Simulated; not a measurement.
# Electron bands of 1T-CaI₂ bilayer in an electric field

1T-CaI₂ bilayer, with a = 4.350 Å in the plane. Calculated with the LDA functional (a plane-wave cutoff of 420 eV and 12 × 12 × 1 k-points). The field stands at right angles to the layer. Each panel has its zero at its own valence-band top.

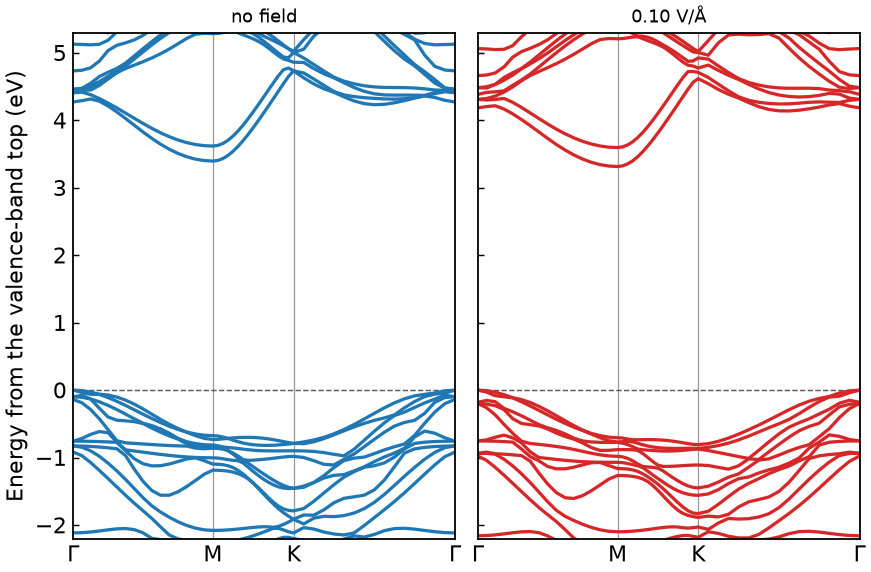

| field | gap on the path (eV) | smallest vertical gap (eV) | valence top | conduction bottom |
| --- | --- | --- | --- | --- |
| no field | 3.40 | 4.07 | Γ | M |
| 0.10 V/Å | 3.31 | 4.01 | Γ | M |

The gap on this path is largest with no field, 3.40 eV, and smallest with 0.10 V/Å, 3.31 eV. Gaps from LDA tend to fall short of measured ones, often by a third or more. Spin–orbit coupling is left out.

Measured cost of the runs behind these results (LDA, CaI2, 6 atoms, k-mesh 12×12×1, cutoff 420 eV), all on 4 threads of Arm Neoverse V1, shared host:

| run | wall time |
| --- | --- |
| SCF, bands and DOS | 44 s |
| SCF and bands | 38 s |
